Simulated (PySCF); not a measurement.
## What a change does: single-point calculation on CHLrN

System: CHLrN, charge +3.
Method of run 1: RKS PBE0, Lr Stuttgart RSC 1997 with ECP60, N def2-SVP, C def2-SVP, H def2-SVP; non-relativistic Hamiltonian with a scalar-relativistic core potential; density fitting (PySCF 2.14.0).

Text and figures count atoms from 1; the logs count them from 0 in places.

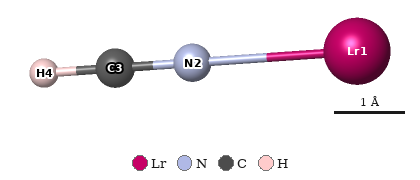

Fig. 1: The input geometry (ball-and-stick view, seen at a tilt; atoms are numbered from 1 in the order of the input). Sticks mark near contacts. Bond lengths as drawn: C–H 1.07 Å, C–N 1.16 Å and Lr–N 2.47 Å.

The input, run 1:
```python
mol = gto.M(atom='''
Lr     0.00000     0.00000     0.00000
N      0.00000     0.00000     2.47400
C      0.00000     0.00000     3.63400
H      0.00000     0.00000     4.70400''',
    basis={'Lr': 'Stuttgart RSC 1997', 'N': 'def2-SVP', 'C': 'def2-SVP', 'H': 'def2-SVP'},
    ecp={'Lr': 'Stuttgart RSC 1997'},
    charge=3, spin=0)
mf = dft.RKS(mol, xc='PBE0')
mf.grids.atom_grid = (50, 194)  # f atoms: at least (60, 302), unpruned
mf = mf.density_fit()  # Lr AutoAux, N def2-universal-JKFIT, C def2-universal-JKFIT, H def2-universal-JKFIT
mf.conv_tol = 1e-08; mf.max_cycle = 55
mf.kernel(dm0)
```

The script is an equivalent of the set-up of the self-consistent field. The run itself was carried out by a driver, which started from the orbitals of the step before it where there was one and computed the further properties.

Command:
```bash
OMP_NUM_THREADS=2 python <driver script>
```

Hardware: 2 threads of Intel Xeon @ 2.50GHz (Skylake/Cascade Lake), 16 GiB of memory available, shared host.

Output (run 1):
```
init E= -1092.0755770259
  HOMO = -1.14894671588667  LUMO = -1.14446718020892  gap/eV = 0.12189
cycle= 1 E= -1084.65696922171  delta_E= 7.42  |g|=  7.9  |ddm|= 4.81
  HOMO = -2.56206393796651  LUMO = -2.24994154492192  gap/eV = 8.49328
cycle= 2 E= -1018.86693442059  delta_E= 65.8  |g|= 34.8  |ddm|= 17.9
  HOMO = -1.60848861002545  LUMO = -1.42660518728416  gap/eV = 4.94930
cycle= 3 E= -1056.63910806582  delta_E= -37.8  |g|= 16.4  |ddm|= 14.1
  HOMO = -0.838500013807503  LUMO = -0.748029599993102  gap/eV = 2.46183
cycle= 4 E= -1098.65500735662  delta_E=  -42  |g|= 6.73  |ddm|= 6.94
  HOMO = -1.15665302331406  LUMO = -1.12859171766083  gap/eV = 0.76359
cycle= 5 E= -1067.30478095399  delta_E= 31.4  |g|= 9.36  |ddm|= 5.49
  HOMO = -0.906282653605183  LUMO = -0.888641006728302  gap/eV = 0.48005
cycle= 6 E= -1092.98140107837  delta_E= -25.7  |g|= 5.23  |ddm|= 4.72
  HOMO = -0.918069545584784  LUMO = -0.842238904536578  gap/eV = 2.06346
cycle= 7 E= -1100.04662461225  delta_E= -7.07  |g|= 2.43  |ddm|= 3.18
  HOMO = -0.836585184842766  LUMO = -0.832130010853536  gap/eV = 0.12123
cycle= 8 E= -1099.35636291546  delta_E= 0.69  |g|= 2.06  |ddm|=  1.7
  HOMO = -0.863145378100783  LUMO = -0.828719715853971  gap/eV = 0.93677
cycle= 9 E= -1100.02346547417  delta_E= -0.667  |g|=  1.3  |ddm|=  0.7
  HOMO = -0.926632928992939  LUMO = -0.821297469325955  gap/eV = 2.86632
cycle= 10 E= -1100.38581263487  delta_E= -0.362  |g|= 0.518  |ddm|= 0.956
  HOMO = -0.961777311978848  LUMO = -0.782870818198223  gap/eV = 4.86829
cycle= 11 E= -1100.43265798033  delta_E= -0.0468  |g|= 0.262  |ddm|= 0.528
  HOMO = -0.95939171065171  LUMO = -0.778084516475893  gap/eV = 4.93362
cycle= 12 E= -1100.44251758528  delta_E= -0.00986  |g|= 0.0196  |ddm|= 0.199
  HOMO = -0.959618346224132  LUMO = -0.778827108860579  gap/eV = 4.91958
cycle= 13 E= -1100.44256737062  delta_E= -4.98e-05  |g|= 0.00796  |ddm|= 0.0288
  HOMO = -0.95836387229984  LUMO = -0.779381895110294  gap/eV = 4.87035
cycle= 14 E= -1100.44258034871  delta_E= -1.3e-05  |g|= 0.00148  |ddm|= 0.00789
  HOMO = -0.958272090690559  LUMO = -0.779428806167914  gap/eV = 4.86657
cycle= 15 E= -1100.44258056793  delta_E= -2.19e-07  |g|= 0.00035  |ddm|= 0.00106
  HOMO = -0.958275872525849  LUMO = -0.779435483596998  gap/eV = 4.86649
cycle= 16 E= -1100.44258057868  delta_E= -1.07e-08  |g|= 3.2e-05  |ddm|= 0.000404
  HOMO = -0.958277184111202  LUMO = -0.779431581366001  gap/eV = 4.86664
cycle= 17 E= -1100.4425805789  delta_E= -2.24e-10  |g|= 8.9e-06  |ddm|= 8.62e-05
  HOMO = -0.958276400910918  LUMO = -0.779431812834716  gap/eV = 4.86661
Extra cycle  E= -1100.44258057888  delta_E= 1.55e-11  |g|= 2.76e-05  |ddm|= 1.39e-05
converged SCF energy = -1100.44258057888
```

The input of run 2 differs as follows (lines with − go, lines with + come):
```diff
-Lr     0.00000     0.00000     0.00000
-N      0.00000     0.00000     2.47400
-C      0.00000     0.00000     3.63400
-H      0.00000     0.00000     4.70400''',
+Lr     0.00000     0.00000    -0.25745
+N     -0.00000    -0.00000     1.89544
+C     -0.00000     0.00000     3.06048
+H     -0.00000     0.00000     4.17864''',
```

How does run 2 compare with run 1?

With the same method and basis, run 2 lies 13.0 kcal/mol lower. The HOMO goes from −26.08 to −27.53 eV. The LUMO goes from −21.21 to −20.74 eV. The SCF takes 19 iterations against 17. On the same kind of shared host run 2 took about 0.28 times as long.

Output (run 2):
```
init E= -1092.08451440955
  HOMO = -1.19416827254259  LUMO = -1.18744291426317  gap/eV = 0.18301
cycle= 1 E= -1085.29072515208  delta_E= 6.79  |g|=    8  |ddm|= 4.85
  HOMO = -2.46518991636908  LUMO = -2.14161861312281  gap/eV = 8.80482
cycle= 2 E= -1020.1506908083  delta_E= 65.1  |g|= 34.8  |ddm|= 17.7
  HOMO = -1.54356434413192  LUMO = -1.38178121288403  gap/eV = 4.40234
cycle= 3 E= -1058.5035673295  delta_E= -38.4  |g|= 16.2  |ddm|= 14.1
  HOMO = -0.889565146847558  LUMO = -0.754871443347618  gap/eV = 3.66520
cycle= 4 E= -1098.62492809879  delta_E= -40.1  |g|= 6.65  |ddm|= 7.06
  HOMO = -1.09954158731995  LUMO = -1.08682312859597  gap/eV = 0.34609
cycle= 5 E= -1071.52190432059  delta_E= 27.1  |g|= 9.56  |ddm|= 5.34
cycle= 6 E= -1084.15443539463  delta_E= -12.6  |g|= 7.47  |ddm|= 2.85
  HOMO = -0.939667561601233  LUMO = -0.93293290161109  gap/eV = 0.18326
cycle= 7 E= -1086.80813207337  delta_E= -2.65  |g|= 6.82  |ddm|= 1.62
  HOMO = -0.93818487288111  LUMO = -0.936677005779993  gap/eV = 0.04103
cycle= 8 E= -1091.87908108101  delta_E= -5.07  |g|= 5.68  |ddm|= 3.13
cycle= 9 E= -1095.39257126226  delta_E= -3.51  |g|=  4.9  |ddm|= 3.33
cycle= 10 E= -1098.17073833155  delta_E= -2.78  |g|= 3.97  |ddm|= 2.06
  HOMO = -0.934416663688356  LUMO = -0.87297064055193  gap/eV = 1.67203
cycle= 11 E= -1099.31302397966  delta_E= -1.14  |g|= 3.03  |ddm|= 0.736
  HOMO = -1.00759661747977  LUMO = -0.743598005477661  gap/eV = 7.18377
cycle= 12 E= -1100.29349144302  delta_E= -0.98  |g|= 1.23  |ddm|= 2.12
  HOMO = -1.03362874096546  LUMO = -0.781510451138736  gap/eV = 6.86049
cycle= 13 E= -1100.40710907949  delta_E= -0.114  |g|= 0.506  |ddm|= 0.888
  HOMO = -1.02818270654198  LUMO = -0.753254356592141  gap/eV = 7.48118
cycle= 14 E= -1100.46111195906  delta_E= -0.054  |g|= 0.094  |ddm|= 0.405
  HOMO = -1.00933428392746  LUMO = -0.760445433442214  gap/eV = 6.77261
cycle= 15 E= -1100.46319216758  delta_E= -0.00208  |g|= 0.0289  |ddm|= 0.103
  HOMO = -1.01204250097711  LUMO = -0.761592354891217  gap/eV = 6.81510
cycle= 16 E= -1100.46328516548  delta_E= -9.3e-05  |g|= 0.0043  |ddm|= 0.0225
  HOMO = -1.01198829944726  LUMO = -0.762172521914291  gap/eV = 6.79783
cycle= 17 E= -1100.46328692868  delta_E= -1.76e-06  |g|= 0.00146  |ddm|= 0.00412
  HOMO = -1.0117988512246  LUMO = -0.762193814335539  gap/eV = 6.79210
cycle= 18 E= -1100.46328716686  delta_E= -2.38e-07  |g|= 0.000362  |ddm|= 0.00108
  HOMO = -1.0118094177648  LUMO = -0.762194720720458  gap/eV = 6.79236
cycle= 19 E= -1100.46328717313  delta_E= -6.27e-09  |g|= 2.18e-05  |ddm|= 0.000132
  HOMO = -1.01180909480877  LUMO = -0.762196566346656  gap/eV = 6.79230
Extra cycle  E= -1100.46328717302  delta_E= 1.19e-10  |g|= 5.86e-05  |ddm|= 3.34e-05
converged SCF energy = -1100.46328717302
```

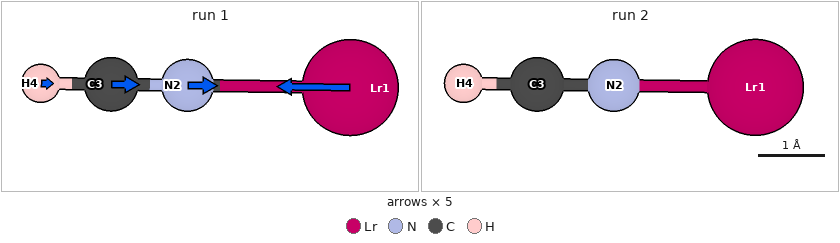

Fig. 2: The two input geometries at one scale (ball-and-stick view, seen at a tilt). The blue arrows on the first give the shifts of the atoms after the best rigid fit, magnified 5 times. Lr1 moves most after the best rigid fit: 0.23 Å. By element the largest moves are Lr 0.23 Å, N 0.09 Å, C 0.09 Å, H 0.04 Å. Among the contacts that change: Lr1–N2 2.474 → 2.153 Å, Lr1–C3 3.634 → 3.318 Å, C3–H4 1.070 → 1.118 Å, N2–C3 1.160 → 1.165 Å.

The two runs side by side:

| quantity | run 1 | run 2 |
| --- | --- | --- |
| outcome | converged | converged |
| total energy (hartree) | −1100.442581 | −1100.463287 |
| HOMO (eV) | −26.08 | −27.53 |
| LUMO (eV) | −21.21 | −20.74 |
| SCF iterations | 17 | 19 |
| basis functions | 120 | 120 |
| wall time (shared host) | 22 s | 6 s |
